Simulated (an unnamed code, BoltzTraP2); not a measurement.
# Strain and the band edges of KScTe2 (invented, CuAu-ordered zincblende type)

Aim: how do the band edges of KScTe2 (invented, CuAu-ordered zincblende type) move and split under small strains? The cell was relaxed beforehand at this level; its volume lies 22.3 % under that of the starting entry.

Method: DFT LDA, scalar-relativistic, plane waves, PAW, in the unnamed code.

### Step 1. The structure

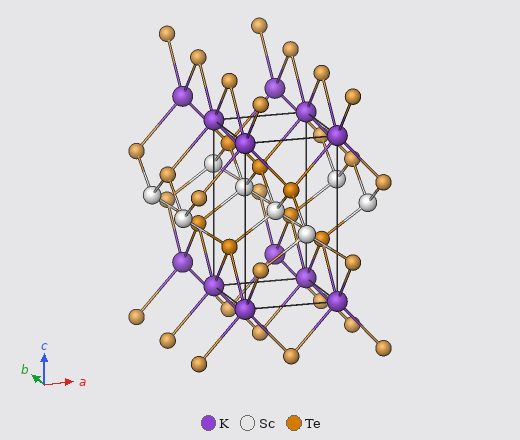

Start, viewed slightly off an axis; potassium purple, scandium white, tellurium orange. 1×2×1 cells are drawn. Some periodic images of atoms are drawn too.

### Step 2. Tight relaxation

The runs that follow take small differences, which need a base closer to rest than an ordinary relaxation gives.

Input file input.yaml:

```yaml
crystal:
  lattice:
    - [4.5234738836, 0.0, 0.0]
    - [0.0, 4.5234738836, 0.0]
    - [0.0, 0.0, 7.9720052856]
  atoms:
    - { symbol: K, position: [0.0, 0.0, 0.0] }
    - { symbol: Sc, position: [0.5, 0.5, 0.5] }
    - { symbol: Te, position: [0.0, 0.5, 0.3057949497] }
    - { symbol: Te, position: [0.5, 0.0, 0.6942050503] }
kpoints:
  mp_grid: { grid: [6, 6, 4] }
hamiltonian:
  xc: lda
scf:
  occupations: { method: fixed }
output:
  forces: true
  stress: true
  eigenvalues: true
  write_density: true
  write_potential: true
  elf: true
  volumetric_format: npy
relax:
  adjacent_minimum: "off"
  f_tol: 0.001
  max_steps: 60
  cell: { stress_tol: 0.01 }
```

Command:

```
> dft run input.yaml --threads 2 --pin off --max-ram 5120MiB --backend cpu --events-out ev --progress --plain --runs-dir out
```

Numbers of over 12 decimals in the logs are rounded to 6 here.

Output:

```text
Engine: dft, aarch64-unknown-linux-gnu
Pseudopotentials: kind: paw
Pseudopotential: K, paw, valence charge 9, recommended cutoff 420 eV (normal), K.paw
Pseudopotential: Sc, paw, valence charge 11, recommended cutoff 420 eV (normal), Sc.paw
Pseudopotential: Te, paw, valence charge 16, recommended cutoff 420 eV (normal), Te.paw
Functional definition: SPW92
  exchange = slater_x
[...]
F+E_penalty+E_count = -17243.56908414 eV   max|allowed force component| = 6.627e-4 eV/Å   (the final SCF, on the basis selected at the relaxed cell)
  cell:  # Å, volume = 163.0505 Å³
    - [4.521510, 0.0, 0]
    - [0.0, 4.521510, 0.0]
    - [0, 0.0, 7.975446]
  atoms:
    - { symbol: K, position: [0, 0.0, 0] }
    - { symbol: Sc, position: [0.5, 0.5, 0.500000] }
    - { symbol: Te, position: [0, 0.5, 0.305783] }
    - { symbol: Te, position: [0.5, 0.0, 0.694217] }
[key lines of the parts left out:]
SCF converged after 6 iterations
Free energy (F): -17243.569084 eV
Fermi energy:    3.820077 eV
P = ⅓ Tr σ = 0.0027 GPa (0.027 kbar)
```

Elapsed: 26 s, on 2 threads of Arm Neoverse V2, shared host; peak memory 0.45 GiB.

Little changed from the start: no atom moved by 0.005 Å and no cell edge by 0.1 %.

This step gave:

```
free energy                         : -17243.5691 eV
pressure                            : 0.002670 GPa
energy per atom                     : -4310.8923 eV
volume per atom                     : 40.76 Å³
VBM k                               : 0, 0, 0
CBM k                               : -0.5, -0.5, 0
gap on the ground-state mesh        : 1.758 eV
direct gap on the ground-state mesh : 2.092 eV
```

### Step 3. Effective masses

The curvature is taken from levels at small steps around each extremum, in 13 directions and at two step lengths.

Input file input.yaml:

```yaml
crystal:
  lattice:
    - [4.5215102963, 0.0, 0.0]
    - [0.0, 4.5215102963, 0.0]
    - [0.0, 0.0, 7.9754461903]
  atoms:
    - { symbol: K, position: [0.0, 0.0, 0.0] }
    - { symbol: Sc, position: [0.5, 0.5, 0.5] }
    - { symbol: Te, position: [0.0, 0.5, 0.3057831796] }
    - { symbol: Te, position: [0.5, 0.0, 0.6942168204] }
kpoints:
  mp_grid: { grid: [6, 6, 4] }
hamiltonian:
  xc: lda
scf:
  occupations: { method: gaussian, width: 0.01 }
  n_extra_bands: 10
output:
  eigenvalues: true
  eigenstates:
    kpoints:
      - [-0.5, -0.5, 0.0]
      - [-0.494243034, -0.5, 0.0]
      - [-0.5, -0.494243034, 0.0]
      - [-0.5, -0.5, 0.010154653]
      - [-0.495929211, -0.495929211, 0.0]
      - [-0.495929211, -0.504070789, 0.0]
      - [-0.495929211, -0.5, 0.007180424]
      - [-0.495929211, -0.5, -0.007180424]
      [... 151 more points cut here ...]
checkpoint:
  read: start.run
  write: ck
  compress: false
  write_wavefunctions: false
  write_every: 100000
```

Output:

```text
[...]
Crystal: 4 atoms, lattice volume = 163.050 Å³
Basis set: ecut = 420 eV, 3195 PW (Γ)
Bands: 36, of which v1, the nominal top of the filled ones, is band 26 counted from 1 (25 counted from 0)
Symmetry: 8 space group operations
[...]
k-points: 30 of 144 (time reversal used)
[...]
--- Band table (eV; the first three rows and the last of 30) ---
  k-point 0: bands = [... 22 lower, 2.7070, 2.7102, 3.8201, 3.8201, 5.9711, 6.1651, 6.4766, 6.6722, ... 6 higher]
  k-point 1: bands = [... 22 lower, 2.7087, 2.7087, 3.8127, 3.8127, 5.9550, 6.1653, 6.3306, 7.2759, ... 6 higher]
  k-point 2: bands = [... 22 lower, 2.7105, 2.7105, 3.8054, 3.8054, 5.9251, 6.1656, 6.3615, 7.8601, ... 6 higher]
  k-point 29: bands = [... 22 lower, 2.3212, 3.0666, 3.0666, 3.1350, 5.5878, 5.5878, 6.1836, 6.2928, ... 6 higher]
[key lines of the parts left out:]
SCF converged after 2 iterations
Free energy (F): -17243.569084 eV
Fermi energy:    4.699197 eV
```

Wall time 37 s (2 threads); peak memory 0.68 GiB; 74 s of CPU time.

Numbers from this step:

```yaml
gap: 1.758 eV
least_direct_gap_at_the_extrema: 2.092 eV
```

Principal masses from central differences at 0.008 and 0.03 1/Å; none where several bands meet, where no mass tensor could be fitted or where the gap at the point is too small for a parabola. Band extrema:

```csv
band,point,k1,k2,k3,valleys in the zone,degeneracy,E - E_VBM (eV),direct gap there (eV),m1 (m_e),m2 (m_e),m3 (m_e),DOS mass of one valley (m_e),conductivity mass (m_e),non-parabolicity (1/eV)
conduction,M,-0.5,-0.5,0,1,2,1.758,2.092,-,-,-,-,-,-
conduction,Z,0,0,-0.5,1,1,2.105,2.12,2.41,2.41,4.09,2.87,2.79,-
valence,Γ,0,0,0,1,2,0,2.151,-,-,-,-,-,-
```

The refined gap is 1.758 eV, within a few meV of the value on the ground-state mesh. Spin–orbit coupling is left out, and with these heavy atoms it can move the edges and change the masses.

### Step 4. Strained cell: uniform, +0.5 %

Uniform scaling of the cell gives the volume potentials and the stiffness against it.

The cell differs from the one that the last finished run ended in (a 4.522 → 4.544 Å, b 4.522 → 4.544 Å, c 7.975 → 8.015 Å).

Input file input.yaml:

```yaml
crystal:
  lattice:
    - [4.5441178478, 0.0, 0.0]
    - [0.0, 4.5441178478, 0.0]
    - [0.0, 0.0, 8.0153234212]
  atoms:
    - { symbol: K, position: [0.0, 0.0, 0.0] }
    - { symbol: Sc, position: [0.5, 0.5, 0.5] }
    - { symbol: Te, position: [0.0, 0.5, 0.3057831796] }
    - { symbol: Te, position: [0.5, 0.0, 0.6942168204] }
kpoints:
  mp_grid: { grid: [6, 6, 4] }
hamiltonian:
  xc: lda
scf:
  occupations: { method: gaussian, width: 0.01 }
  n_extra_bands: 8
output:
  forces: true
  stress: true
  eigenvalues: true
  eigenstates: { kpoints: [[0.5, 0.5, 0.0], [0.0, 0.0, 0.5], [0.0, 0.0, 0.0]] }
  write_potential: true
  volumetric_format: npy
relax:
  adjacent_minimum: "off"
  f_tol: 0.002
  max_steps: 30
```

Output:

```text
[...]
k-point 29: bands = [... 22 lower, 2.2133, 2.9507, 2.9507, 3.0405, 5.4667, 5.4667, 6.0312, 6.1545, ... 4 higher]
--- Relaxed structure (3 steps of the walk, 3 accepted, 0 SCFs on fresh bases) ---
  F+E_penalty+E_count = -17243.56649093 eV   max|allowed force component| = 9.798e-7 eV/Å
  atoms:
    - { symbol: K, position: [0, 0.0, 0] }
    - { symbol: Sc, position: [0.5, 0.5, 0.5] }
    - { symbol: Te, position: [0, 0.5, 0.307163] }
    - { symbol: Te, position: [0.5, 0.0, 0.692837] }
[key lines of the parts left out:]
SCF converged after 5 iterations
Free energy (F): -17243.566491 eV
Fermi energy:    4.576596 eV
P = ⅓ Tr σ = -0.3359 GPa (-3.359 kbar)
```

Elapsed: 20 s, on 2 threads; peak memory 0.46 GiB.

Step by step:

```csv
step,energy less that of the first step (eV),largest force component (eV/Å)
1,0.0000,0.0654
2,-0.0007,0.0178
3,-0.0007,0.0000
```

Forces are held to the 8 operations that the run works with; a distortion that breaks them can't arise in this run.

The atoms that moved most (Å):

```csv
atom,dx,dy,dz,length
Te4,0.000,0.000,-0.011,0.011
Te3,0.000,0.000,0.011,0.011
```

Final coordinates:

```xyz
4
Lattice="4.5441 0.0000 0.0000 0.0000 4.5441 0.0000 0.0000 0.0000 8.0153" Properties=species:S:1:pos:R:3 pbc="T T T"
K     0.0000    0.0000    0.0000
Sc    2.2721    2.2721    4.0077
Te    0.0000    2.2721    2.4620
Te    2.2721    0.0000    5.5533
```

From the run's Fermi level; bands 1 to 26 are filled. Levels at the listed points:

```csv
k1,k2,k3,band 24 (eV),band 25 (eV),band 26 (eV),band 27 (eV),band 28 (eV),band 29 (eV)
0.5,0.5,0,-1.625,-1.625,-1.2,0.8801,0.8801,1.423
0,0,0.5,-1.992,-0.8931,-0.8931,1.218,1.447,1.661
0,0,0,-1.981,-0.8801,-0.8801,1.263,1.446,1.738
```

The pressure is -0.34 GPa.

### Step 5. Strained cell: uniform, -0.5 %

The opposite sign, so that central differences cancel the even orders.

The cell differs from the one that the last finished run ended in (a 4.544 → 4.499 Å, b 4.544 → 4.499 Å, c 8.015 → 7.936 Å).

input.yaml: that of step 4 with these lines changed.

```diff
@@ -2,5 +2,5 @@
   lattice:
-    - [4.5441178478, 0.0, 0.0]
-    - [0.0, 4.5441178478, 0.0]
-    - [0.0, 0.0, 8.0153234212]
+    - [4.4989027448, 0.0, 0.0]
+    - [0.0, 4.4989027448, 0.0]
+    - [0.0, 0.0, 7.9355689593]
   atoms:
```

Output:

```text
[...]
Crystal: 4 atoms, lattice volume = 160.617 Å³
Basis set: ecut = 420 eV, 3139 PW (Γ)
Bands: 34, of which v1, the nominal top of the filled ones, is band 26 counted from 1 (25 counted from 0)
Symmetry: 8 space group operations
[...]
k-points: 30 of 144 (time reversal used)
[...]
k-point 29: bands = [... 22 lower, 2.4314, 3.1857, 3.1857, 3.2319, 5.7113, 5.7113, 6.3396, 6.4345, ... 4 higher]
--- Relaxed structure (4 steps of the walk, 4 accepted, 0 SCFs on fresh bases) ---
  F+E_penalty+E_count = -17243.56633146 eV   max|allowed force component| = 7.510e-5 eV/Å
  atoms:
    - { symbol: K, position: [0, 0.0, 0] }
    - { symbol: Sc, position: [0.5, 0.5, 0.500000] }
    - { symbol: Te, position: [0, 0.5, 0.304405] }
    - { symbol: Te, position: [0.5, 0.0, 0.695595] }
[key lines of the parts left out:]
SCF converged after 2 iterations
Free energy (F): -17243.566331 eV
Fermi energy:    4.824579 eV
P = ⅓ Tr σ = 0.3654 GPa (3.654 kbar)
```

It took 24 s on 2 threads; peak memory 0.46 GiB.

Relaxation path:

```csv
step,energy less that of the first step (eV),largest force component (eV/Å)
1,0.0000,0.0696
2,-0.0007,0.0248
3,-0.0008,0.0001
4,-0.0008,0.0001
```

Forces are held to the 8 operations that the run works with; a distortion that breaks them can't arise in this run.

The atoms that moved most (Å):

```csv
atom,dx,dy,dz,length
Te3,0.000,0.000,-0.011,0.011
Te4,0.000,0.000,0.011,0.011
```

The relaxed structure:

```xyz
4
Lattice="4.4989 0.0000 0.0000 0.0000 4.4989 0.0000 0.0000 0.0000 7.9356" Properties=species:S:1:pos:R:3 pbc="T T T"
K     0.0000    0.0000    0.0000
Sc    2.2495    2.2495    3.9678
Te    0.0000    2.2495    2.4156
Te    2.2495    0.0000    5.5199
```

From the run's Fermi level; bands 1 to 26 are filled. Levels at the listed points:

```csv
k1,k2,k3,band 24 (eV),band 25 (eV),band 26 (eV),band 27 (eV),band 28 (eV),band 29 (eV)
0.5,0.5,0,-1.639,-1.639,-1.226,0.8778,0.8778,1.484
0,0,0.5,-1.986,-0.8944,-0.8944,1.234,1.486,1.662
0,0,0,-1.99,-0.8778,-0.8778,1.28,1.486,1.817
```

The pressure is 0.37 GPa.

### Step 6. Strained cell: along x, +0.5 %

A stretch along x gives the potentials and stresses for that axis.

The cell differs from the one that the last finished run ended in (a 4.499 → 4.544 Å, b 4.499 → 4.522 Å, c 7.936 → 7.975 Å).

input.yaml: that of step 5 with these lines changed.

```diff
@@ -2,5 +2,5 @@
   lattice:
-    - [4.4989027448, 0.0, 0.0]
-    - [0.0, 4.4989027448, 0.0]
-    - [0.0, 0.0, 7.9355689593]
+    - [4.5441178478, 0.0, 0.0]
+    - [0.0, 4.5215102963, 0.0]
+    - [0.0, 0.0, 7.9754461903]
   atoms:
```

Output:

```text
[...]
Crystal: 4 atoms, lattice volume = 163.866 Å³
Basis set: ecut = 420 eV, 3231 PW (Γ)
Bands: 34, of which v1, the nominal top of the filled ones, is band 26 counted from 1 (25 counted from 0)
Symmetry: 4 space group operations
[...]
k-points: 48 of 144 (time reversal used)
[...]
--- Relaxed structure (4 steps of the walk, 4 accepted, 0 SCFs on fresh bases) ---
  F+E_penalty+E_count = -17243.56871056 eV   max|allowed force component| = 1.487e-3 eV/Å
  atoms:
    - { symbol: K, position: [0.0, 0, -0.000261124] }
    - { symbol: Sc, position: [0.5, 0.500000, 0.499501] }
    - { symbol: Te, position: [0.0, 0.500000, 0.306697] }
    - { symbol: Te, position: [0.5, 0, 0.694063] }
[key lines of the parts left out:]
SCF converged after 3 iterations
Free energy (F): -17243.568711 eV
Fermi energy:    4.661352 eV
P = ⅓ Tr σ = -0.1033 GPa (-1.033 kbar)
```

Wall time 38 s (2 threads); peak memory 0.52 GiB; 75 s of CPU time.

Relaxation path:

```csv
step,energy less that of the first step (eV),largest force component (eV/Å)
1,0.0000,0.0598
2,-0.0002,0.0490
3,-0.0003,0.0015
4,-0.0003,0.0015
```

Forces are held to the 4 operations that the run works with; a distortion that breaks them can't arise in this run.

Final coordinates:

```xyz
4
Lattice="4.5441 0.0000 0.0000 0.0000 4.5215 0.0000 0.0000 0.0000 7.9754" Properties=species:S:1:pos:R:3 pbc="T T T"
K     0.0000    0.0000   -0.0021
Sc    2.2721    2.2608    3.9837
Te    0.0000    2.2608    2.4460
Te    2.2721    0.0000    5.5355
```

From the run's Fermi level; bands 1 to 26 are filled. Levels at the listed points:

```csv
k1,k2,k3,band 24 (eV),band 25 (eV),band 26 (eV),band 27 (eV),band 28 (eV),band 29 (eV)
0.5,0.5,0,-1.639,-1.626,-1.209,0.8711,0.8765,1.432
0,0,0.5,-1.987,-0.92,-0.8853,1.218,1.452,1.668
0,0,0,-1.99,-0.9061,-0.8711,1.268,1.452,1.763
```

### Step 7. Strained cell: along x, -0.5 %

The same strain reversed: the difference of the two runs gives the linear term.

The cell differs from the one that the last finished run ended in (a 4.544 → 4.499 Å).

input.yaml: that of step 6 with these lines changed.

```diff
@@ -2,3 +2,3 @@
   lattice:
-    - [4.5441178478, 0.0, 0.0]
+    - [4.4989027448, 0.0, 0.0]
     - [0.0, 4.5215102963, 0.0]
```

Output:

```text
[...]
Crystal: 4 atoms, lattice volume = 162.235 Å³
Basis set: ecut = 420 eV, 3191 PW (Γ)
Bands: 34, of which v1, the nominal top of the filled ones, is band 26 counted from 1 (25 counted from 0)
Symmetry: 4 space group operations
[...]
k-points: 48 of 144 (time reversal used)
[...]
k-point 47: bands = [... 22 lower, 2.3597, 3.0987, 3.1122, 3.1651, 5.6281, 5.6333, 6.2419, 6.3449, ... 4 higher]
--- Relaxed structure (4 steps of the walk, 4 accepted, 0 SCFs on fresh bases) ---
  F+E_penalty+E_count = -17243.56870547 eV   max|allowed force component| = 1.452e-3 eV/Å
  atoms:
    - { symbol: K, position: [0.0, 0.0, 0.000271704] }
    - { symbol: Sc, position: [0.5, 0.5, 0.500495] }
    - { symbol: Te, position: [0.0, 0.5, 0.304845] }
    - { symbol: Te, position: [0.5, 0.0, 0.694388] }
[key lines of the parts left out:]
SCF converged after 3 iterations
Free energy (F): -17243.568705 eV
Fermi energy:    4.752611 eV
P = ⅓ Tr σ = 0.1086 GPa (1.086 kbar)
```

Elapsed: 37 s, on 2 threads; peak memory 0.51 GiB; 73 s of CPU time.

Step by step:

```csv
step,energy less that of the first step (eV),largest force component (eV/Å)
1,0.0000,0.0635
2,-0.0002,0.0531
3,-0.0004,0.0014
4,-0.0004,0.0015
```

The run keeps the 4 symmetry operations that it works with, so distortions that break them were not tested.

The relaxed structure:

```
K Sc Te
1.0
     4.49890    0.00000    0.00000
     0.00000    4.52151    0.00000
     0.00000    0.00000    7.97545
K Sc Te
1 1 2
Direct
  0.00000 0.00000 0.00027
  0.50000 0.50000 0.50050
  0.00000 0.50000 0.30485
  0.50000 0.00000 0.69439
```

From the run's Fermi level; bands 1 to 26 are filled. Levels at the listed points:

```csv
k1,k2,k3,band 24 (eV),band 25 (eV),band 26 (eV),band 27 (eV),band 28 (eV),band 29 (eV)
0.5,0.5,0,-1.654,-1.641,-1.233,0.8665,0.8719,1.459
0,0,0.5,-1.981,-0.9175,-0.8821,1.218,1.466,1.642
0,0,0,-1.985,-0.9022,-0.8665,1.26,1.465,1.776
```

First to last step the energy falls by 0.000 eV; the largest move, 0.007 Å, is that of Te3.

### Step 8. Strained cell: along z, +0.5 %

A stretch along z gives the potentials and stresses for that axis.

The cell differs from the one that the last finished run ended in (a 4.499 → 4.522 Å, c 7.975 → 8.015 Å).

input.yaml: that of step 7 with these lines changed.

```diff
@@ -2,5 +2,5 @@
   lattice:
-    - [4.4989027448, 0.0, 0.0]
+    - [4.5215102963, 0.0, 0.0]
     - [0.0, 4.5215102963, 0.0]
-    - [0.0, 0.0, 7.9754461903]
+    - [0.0, 0.0, 8.0153234212]
   atoms:
```

Output:

```text
[...]
Crystal: 4 atoms, lattice volume = 163.866 Å³
Basis set: ecut = 420 eV, 3219 PW (Γ)
Bands: 34, of which v1, the nominal top of the filled ones, is band 26 counted from 1 (25 counted from 0)
Symmetry: 8 space group operations
[...]
k-points: 30 of 144 (time reversal used)
[...]
k-point 29: bands = [... 22 lower, 2.2891, 3.0268, 3.0268, 3.0996, 5.5513, 5.5513, 6.1469, 6.2550, ... 4 higher]
--- Relaxed structure (3 steps of the walk, 3 accepted, 0 SCFs on fresh bases) ---
  F+E_penalty+E_count = -17243.56861399 eV   max|allowed force component| = 1.309e-5 eV/Å
  atoms:
    - { symbol: K, position: [0, 0.0, 0] }
    - { symbol: Sc, position: [0.500000, 0.500000, 0.5] }
    - { symbol: Te, position: [0, 0.500000, 0.306090] }
    - { symbol: Te, position: [0.500000, 0.0, 0.693910] }
[key lines of the parts left out:]
SCF converged after 5 iterations
Free energy (F): -17243.568614 eV
Fermi energy:    4.666575 eV
P = ⅓ Tr σ = -0.1330 GPa (-1.330 kbar)
```

The job ended after 19 s (2 threads; peak memory 0.46 GiB; 38 s of CPU time).

(Part 1 of 2 ends here.)

[Launcher and loader lines and one remark on files are left out of these logs.]

[Logs are printed without paths, hosts, clocks, repeated set-up lines and the standing remarks that a program may print on its own settings, such as how far it seeks lower states.]

[Hosts, paths, dates, database ids (printed as entryN), source tags and the programs' standing remarks are cut or masked in the printed files.]
